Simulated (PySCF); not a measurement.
# C₄H₅F: core binding energies at several levels of theory, part 3 of 4

PySCF 2.14.0. Atoms count from 0. The steps go on from the part before.

### 7 Core-electron binding energies: HF, X2C

The job: settings as JSON, then the geometry in Å.

```
{"job": {"kind": "xps", "xc": "HF"}, "charge": 0, "multiplicity": 1}
C      2.048710     0.499518    -0.016687
C      0.862956    -0.040316    -0.120171
C     -0.331718    -0.567108    -0.226994
C     -1.572602     0.062273     0.323306
F     -2.234283    -0.816460     1.146978
H      2.422234     1.202009    -0.769297
H      2.706347     0.261292     0.826100
H     -0.456228    -1.517244    -0.762229
H     -2.258310     0.333524    -0.499649
H     -1.327532     0.975445     0.889364
```

With the program's defaults for keys left out, this is: delta-SCF UKS HF, pcX-2 on the ionised atom, pcseg-1 elsewhere, spin-free X2C.

The program printed:

```text
ground state, core basis on atom 0 (C), 126 functions
  cycle   1  E = -253.75290690  |g| = 5.59e-01
  cycle   2  E = -253.82479491  |g| = 2.96e-01
  cycle   3  E = -253.84115996  |g| = 6.58e-02
  cycle   4  E = -253.84259437  |g| = 1.55e-02
  cycle   5  E = -253.84267696  |g| = 3.77e-03
  cycle   6  E = -253.84268575  |g| = 1.35e-03
  cycle   7  E = -253.84268712  |g| = 6.10e-04
  cycle   8  E = -253.84268734  |g| = 1.58e-04
  E(ground) = -253.84268734 Eh
hole in C 1s of atom 0
  cycle   1  E = -242.58568106  |g| = 1.49e+00
  cycle   2  E = -242.91954828  |g| = 8.32e-01
  cycle   3  E = -243.15012535  |g| = 1.21e-01
  cycle   4  E = -243.15791182  |g| = 3.50e-02
  cycle   5  E = -243.15907610  |g| = 2.03e-02
  cycle   6  E = -243.16008277  |g| = 1.32e-02
  cycle   7  E = -243.16055398  |g| = 9.54e-03
  cycle   8  E = -243.16100100  |g| = 7.01e-03
  cycle   9  E = -243.16136920  |g| = 4.78e-03
  cycle  10  E = -243.16152210  |g| = 4.20e-03
  cycle  11  E = -243.16163696  |g| = 3.84e-03
  cycle  12  E = -243.16185035  |g| = 3.12e-03
  cycle  13  E = -243.16203665  |g| = 2.02e-03
  cycle  14  E = -243.16210576  |g| = 7.44e-04
  cycle  15  E = -243.16210732  |g| = 3.23e-04
  E(ion) = -243.16210732 Eh   <S^2> = 0.9413   hole on atom = 1.000   binding energy = 290.633 eV
ground state, core basis on atom 1 (C), 126 functions
  cycle   1  E = -253.84604818  |g| = 2.86e-02
  cycle   2  E = -253.84613983  |g| = 6.50e-03
  cycle   3  E = -253.84614885  |g| = 3.57e-03
  cycle   4  E = -253.84615185  |g| = 3.82e-04
  E(ground) = -253.84615185 Eh
hole in C 1s of atom 1
  cycle   1  E = -242.57077468  |g| = 1.49e+00
  cycle   2  E = -242.82816024  |g| = 9.89e-01
  cycle   3  E = -243.15069784  |g| = 1.33e-01
  cycle   4  E = -243.16109517  |g| = 4.11e-02
  cycle   5  E = -243.16335129  |g| = 2.89e-02
  cycle   6  E = -243.16627646  |g| = 2.40e-02
  cycle   7  E = -243.16885152  |g| = 2.23e-02
  cycle   8  E = -243.17278538  |g| = 1.85e-02
  cycle   9  E = -243.17617731  |g| = 1.21e-02
  cycle  10  E = -243.17609022  |g| = 8.79e-03
  cycle  11  E = -243.17651866  |g| = 1.67e-03
  cycle  12  E = -243.17652361  |g| = 3.55e-04
  E(ion) = -243.17652361 Eh   <S^2> = 1.3230   hole on atom = 1.000   binding energy = 290.335 eV
ground state, core basis on atom 2 (C), 126 functions
  cycle   1  E = -253.84578290  |g| = 2.93e-02
  cycle   2  E = -253.84589492  |g| = 7.54e-03
  cycle   3  E = -253.84590720  |g| = 3.95e-03
  cycle   4  E = -253.84591102  |g| = 4.30e-04
  E(ground) = -253.84591102 Eh
hole in C 1s of atom 2
  cycle   1  E = -242.58842794  |g| = 1.50e+00
  cycle   2  E = -242.89989689  |g| = 8.67e-01
  cycle   3  E = -243.15256153  |g| = 1.31e-01
  cycle   4  E = -243.16111682  |g| = 3.59e-02
  cycle   5  E = -243.16226076  |g| = 2.05e-02
  cycle   6  E = -243.16319067  |g| = 1.37e-02
  cycle   7  E = -243.16376061  |g| = 9.76e-03
  cycle   8  E = -243.16423719  |g| = 7.22e-03
  cycle   9  E = -243.16460947  |g| = 5.03e-03
  cycle  10  E = -243.16478474  |g| = 4.37e-03
  cycle  11  E = -243.16491497  |g| = 4.01e-03
  cycle  12  E = -243.16517437  |g| = 3.21e-03
  cycle  13  E = -243.16541076  |g| = 1.76e-03
  cycle  14  E = -243.16545366  |g| = 7.23e-04
  cycle  15  E = -243.16545418  |g| = 3.67e-04
  E(ion) = -243.16545418 Eh   <S^2> = 0.9538   hole on atom = 1.000   binding energy = 290.630 eV
ground state, core basis on atom 3 (C), 126 functions
  cycle   1  E = -253.84614442  |g| = 3.16e-02
  cycle   2  E = -253.84628275  |g| = 6.69e-03
  cycle   3  E = -253.84629396  |g| = 3.11e-03
  cycle   4  E = -253.84629646  |g| = 6.98e-04
  cycle   5  E = -253.84629672  |g| = 2.42e-04
  E(ground) = -253.84629672 Eh
hole in C 1s of atom 3
  cycle   1  E = -242.51878321  |g| = 1.48e+00
  cycle   2  E = -242.84696330  |g| = 8.10e-01
  cycle   3  E = -243.05369405  |g| = 1.51e-01
  cycle   4  E = -243.06240722  |g| = 4.66e-02
  cycle   5  E = -243.06354652  |g| = 1.94e-02
  cycle   6  E = -243.06422512  |g| = 1.21e-02
  cycle   7  E = -243.06464207  |g| = 6.55e-03
  cycle   8  E = -243.06477448  |g| = 4.14e-03
  cycle   9  E = -243.06483841  |g| = 3.17e-03
  cycle  10  E = -243.06488315  |g| = 2.77e-03
  cycle  11  E = -243.06493266  |g| = 2.58e-03
  cycle  12  E = -243.06499005  |g| = 2.46e-03
  cycle  13  E = -243.06507524  |g| = 2.30e-03
  cycle  14  E = -243.06523066  |g| = 1.87e-03
  cycle  15  E = -243.06538185  |g| = 1.25e-03
  cycle  16  E = -243.06538178  |g| = 9.54e-04
  cycle  17  E = -243.06539737  |g| = 6.06e-04
  cycle  18  E = -243.06540022  |g| = 5.03e-04
  cycle  19  E = -243.06540307  |g| = 2.52e-04
  E(ion) = -243.06540307 Eh   <S^2> = 0.8955   hole on atom = 1.000   binding energy = 293.363 eV
ground state, core basis on atom 4 (F), 126 functions
  cycle   1  E = -253.89635052  |g| = 3.85e-02
  cycle   2  E = -253.89643571  |g| = 8.44e-03
  cycle   3  E = -253.89644449  |g| = 4.65e-03
  cycle   4  E = -253.89644764  |g| = 5.66e-04
  cycle   5  E = -253.89644781  |g| = 1.71e-04
  E(ground) = -253.89644781 Eh
hole in F 1s of atom 4
  cycle   1  E = -227.59363513  |g| = 2.56e+00
  cycle   2  E = -228.26088128  |g| = 1.17e+00
  cycle   3  E = -228.48701892  |g| = 8.52e-02
  cycle   4  E = -228.48925967  |g| = 2.03e-02
  cycle   5  E = -228.48958254  |g| = 1.10e-02
  cycle   6  E = -228.48967695  |g| = 3.43e-03
  cycle   7  E = -228.48969001  |g| = 1.12e-03
  cycle   8  E = -228.48969199  |g| = 6.11e-04
  cycle   9  E = -228.48969317  |g| = 4.66e-04
  E(ion) = -228.48969317 Eh   <S^2> = 0.7619   hole on atom = 1.000   binding energy = 691.353 eV
```

It took 14 s on 1 thread of Arm Neoverse V1, shared host; peak memory 0.47 GiB.

The holes in one table. −ε is the ground-state orbital energy:

```
     hole  stands for                                environment          ΔSCF (eV)  −ε (eV)   ⟨S²⟩
C1s on C0          C0  terminal carbon of a cumulated C=C=C unit  290.63 (doubtful)    306.3  0.941
C1s on C1          C1                central carbon of an allene  290.34 (doubtful)    306.8  1.323
C1s on C2          C2  terminal carbon of a cumulated C=C=C unit  290.63 (doubtful)    306.3  0.954
C1s on C3          C3                allylic sp3 CH2 bonded to F  293.36 (doubtful)    308.2  0.895
F1s on F4          F4                  fluorine on an sp3 carbon             691.35    715.7  0.762
```

Doubtful: the ion did not converge, its hole moved, or its ⟨S²⟩ is well above 0.75.

### 8 Core holes by ΔSCF: SCAN, X2C

Same as in step 7 but for these lines:

```diff
@@ -1,2 +1,2 @@
-{"job": {"kind": "xps", "xc": "HF"}, "charge": 0, "multiplicity": 1}
+{"job": {"kind": "xps", "basis": "pcX-1"}, "charge": 0, "multiplicity": 1}
 C      2.048710     0.499518    -0.016687
```

With the program's defaults for keys left out, this is: delta-SCF UKS SCAN, pcX-1 on the ionised atom, pcseg-1 elsewhere, spin-free X2C.

The program printed:

```text
ground state, core basis on atom 0 (C), 105 functions
  cycle   1  E = -255.14054561  |g| = 4.85e-01
  cycle   2  E = -255.10423384  |g| = 6.89e-01
  cycle   3  E = -255.18699421  |g| = 1.06e-01
  cycle   4  E = -255.18921012  |g| = 2.76e-02
  cycle   5  E = -255.18933835  |g| = 1.63e-02
  cycle   6  E = -255.18941044  |g| = 3.38e-03
  cycle   7  E = -255.18941213  |g| = 6.40e-04
  cycle   8  E = -255.18941369  |g| = 3.56e-04
  E(ground) = -255.19218834 Eh
hole in C 1s of atom 0
  cycle   1  E = -243.92876896  |g| = 1.50e+00
  cycle   2  E = -242.39348259  |g| = 2.14e+00
  cycle   3  E = -244.14317697  |g| = 8.24e-01
  cycle   4  E = -244.42593204  |g| = 3.98e-01
  cycle   5  E = -244.48829484  |g| = 1.62e-01
  cycle   6  E = -244.49826682  |g| = 5.96e-02
  cycle   7  E = -244.49986469  |g| = 1.91e-02
  cycle   8  E = -244.50005187  |g| = 5.98e-03
  cycle   9  E = -244.50010816  |g| = 3.46e-03
  cycle  10  E = -244.50014113  |g| = 2.81e-03
  cycle  11  E = -244.50017083  |g| = 1.99e-03
  cycle  12  E = -244.50019325  |g| = 1.40e-03
  cycle  13  E = -244.50021356  |g| = 6.41e-04
  cycle  14  E = -244.50021435  |g| = 2.51e-04
  E(ion) = -244.50296632 Eh   <S^2> = 0.7914   hole on atom = 1.000   binding energy = 290.869 eV
ground state, core basis on atom 1 (C), 105 functions
  cycle   1  E = -255.18852106  |g| = 5.68e-02
  cycle   2  E = -255.18566457  |g| = 1.18e-01
  cycle   3  E = -255.18929543  |g| = 6.29e-03
  cycle   4  E = -255.18930289  |g| = 4.06e-03
  cycle   5  E = -255.18930651  |g| = 1.22e-03
  cycle   6  E = -255.18930651  |g| = 3.08e-04
  E(ground) = -255.19278924 Eh
hole in C 1s of atom 1
  cycle   1  E = -243.91500377  |g| = 1.51e+00
  cycle   2  E = -241.91744519  |g| = 2.49e+00
  cycle   3  E = -244.30145114  |g| = 7.09e-01
  cycle   4  E = -244.43317612  |g| = 4.21e-01
  cycle   5  E = -244.48689846  |g| = 1.55e-01
  cycle   6  E = -244.49733731  |g| = 4.26e-02
  cycle   7  E = -244.49837420  |g| = 2.36e-02
  cycle   8  E = -244.49880659  |g| = 1.01e-02
  cycle   9  E = -244.49907486  |g| = 6.66e-03
  cycle  10  E = -244.49927844  |g| = 4.95e-03
  cycle  11  E = -244.49933008  |g| = 2.45e-03
  cycle  12  E = -244.49935252  |g| = 1.16e-03
  cycle  13  E = -244.49935454  |g| = 3.48e-04
  E(ion) = -244.50223398 Eh   <S^2> = 0.8795   hole on atom = 1.000   binding energy = 290.905 eV
ground state, core basis on atom 2 (C), 105 functions
  cycle   1  E = -255.18910842  |g| = 5.67e-02
  cycle   2  E = -255.18638584  |g| = 1.15e-01
  cycle   3  E = -255.18987541  |g| = 6.67e-03
  cycle   4  E = -255.18988301  |g| = 4.38e-03
  cycle   5  E = -255.18988599  |g| = 1.70e-03
  cycle   6  E = -255.18988720  |g| = 3.99e-04
  E(ground) = -255.19294868 Eh
hole in C 1s of atom 2
  cycle   1  E = -243.92618694  |g| = 1.51e+00
  cycle   2  E = -242.90213730  |g| = 1.98e+00
  cycle   3  E = -244.30404249  |g| = 6.03e-01
  cycle   4  E = -244.41748338  |g| = 3.77e-01
  cycle   5  E = -244.49052714  |g| = 1.23e-01
  cycle   6  E = -244.49715983  |g| = 3.80e-02
  cycle   7  E = -244.49797040  |g| = 9.22e-03
  cycle   8  E = -244.49803610  |g| = 6.03e-03
  cycle   9  E = -244.49808485  |g| = 3.86e-03
  cycle  10  E = -244.49811853  |g| = 2.99e-03
  cycle  11  E = -244.49816285  |g| = 2.32e-03
  cycle  12  E = -244.49821159  |g| = 1.51e-03
  cycle  13  E = -244.49823148  |g| = 8.29e-04
  cycle  14  E = -244.49823557  |g| = 3.29e-04
  E(ion) = -244.50103642 Eh   <S^2> = 0.7973   hole on atom = 1.000   binding energy = 290.942 eV
ground state, core basis on atom 3 (C), 105 functions
  cycle   1  E = -255.18762152  |g| = 4.18e-02
  cycle   2  E = -255.18709505  |g| = 6.05e-02
  cycle   3  E = -255.18795625  |g| = 1.22e-02
  cycle   4  E = -255.18799056  |g| = 5.63e-03
  cycle   5  E = -255.18799898  |g| = 1.46e-03
  cycle   6  E = -255.18799925  |g| = 2.92e-04
  E(ground) = -255.18986338 Eh
hole in C 1s of atom 3
  cycle   1  E = -243.86172263  |g| = 1.50e+00
  cycle   2  E = -240.88908831  |g| = 2.49e+00
  cycle   3  E = -240.59448305  |g| = 2.51e+00
  cycle   4  E = -244.32808931  |g| = 4.38e-01
  cycle   5  E = -244.37034584  |g| = 3.28e-01
  cycle   6  E = -244.40699830  |g| = 8.73e-02
  cycle   7  E = -244.41091326  |g| = 3.57e-02
  cycle   8  E = -244.41150973  |g| = 1.29e-02
  cycle   9  E = -244.41158190  |g| = 7.88e-03
  cycle  10  E = -244.41162272  |g| = 2.70e-03
  cycle  11  E = -244.41163488  |g| = 1.32e-03
  cycle  12  E = -244.41164105  |g| = 8.68e-04
  cycle  13  E = -244.41164457  |g| = 6.42e-04
  cycle  14  E = -244.41164854  |g| = 3.28e-04
  E(ion) = -244.41428767 Eh   <S^2> = 0.7758   hole on atom = 1.000   binding energy = 293.218 eV
ground state, core basis on atom 4 (F), 105 functions
  cycle   1  E = -255.18436528  |g| = 4.62e-02
  cycle   2  E = -255.18410998  |g| = 4.69e-02
  cycle   3  E = -255.18461606  |g| = 1.65e-02
  cycle   4  E = -255.18466566  |g| = 9.25e-03
  cycle   5  E = -255.18468745  |g| = 1.30e-03
  cycle   6  E = -255.18468757  |g| = 3.54e-04
  E(ground) = -255.18898158 Eh
hole in F 1s of atom 4
  cycle   1  E = -228.86329106  |g| = 2.57e+00
  cycle   2  E = -228.00119933  |g| = 2.39e+00
  cycle   3  E = -229.22540786  |g| = 9.30e-01
  cycle   4  E = -229.60389732  |g| = 4.86e-01
  cycle   5  E = -229.71715742  |g| = 1.83e-01
  cycle   6  E = -229.73400985  |g| = 7.04e-02
  cycle   7  E = -229.73608878  |g| = 3.15e-02
  cycle   8  E = -229.73662173  |g| = 5.06e-03
  cycle   9  E = -229.73663450  |g| = 1.20e-03
  cycle  10  E = -229.73663539  |g| = 4.72e-04
  E(ion) = -229.74644516 Eh   <S^2> = 0.7569   hole on atom = 1.000   binding energy = 692.327 eV
```

Wall time 19 s (1 thread of Arm Neoverse V1, shared host); peak memory 0.47 GiB.

Binding energies by hole, beside the orbital energy of the ground state; the difference holds orbital relaxation and, for a density functional, its self-interaction error:

```
     hole  stands for                                environment          ΔSCF (eV)  −ε (eV)   ⟨S²⟩
C1s on C0          C0  terminal carbon of a cumulated C=C=C unit             290.87    274.0  0.791
C1s on C1          C1                central carbon of an allene  290.90 (doubtful)    274.4  0.879
C1s on C2          C2  terminal carbon of a cumulated C=C=C unit             290.94    274.1  0.797
C1s on C3          C3                allylic sp3 CH2 bonded to F             293.22    275.8  0.776
F1s on F4          F4                  fluorine on an sp3 carbon             692.33    665.7  0.757
```

Doubtful: the ion did not converge, its hole moved, or its ⟨S²⟩ is well above 0.75.

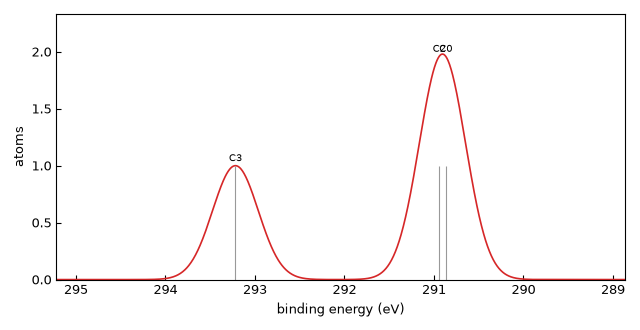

The C1s photoelectron lines, weighted by the number of atoms. Only 3 of the 4 C atoms are covered by sound results. Lines are broadened to a width of 0.60 eV (Gaussian).

(Continued in part 4 of 4.)
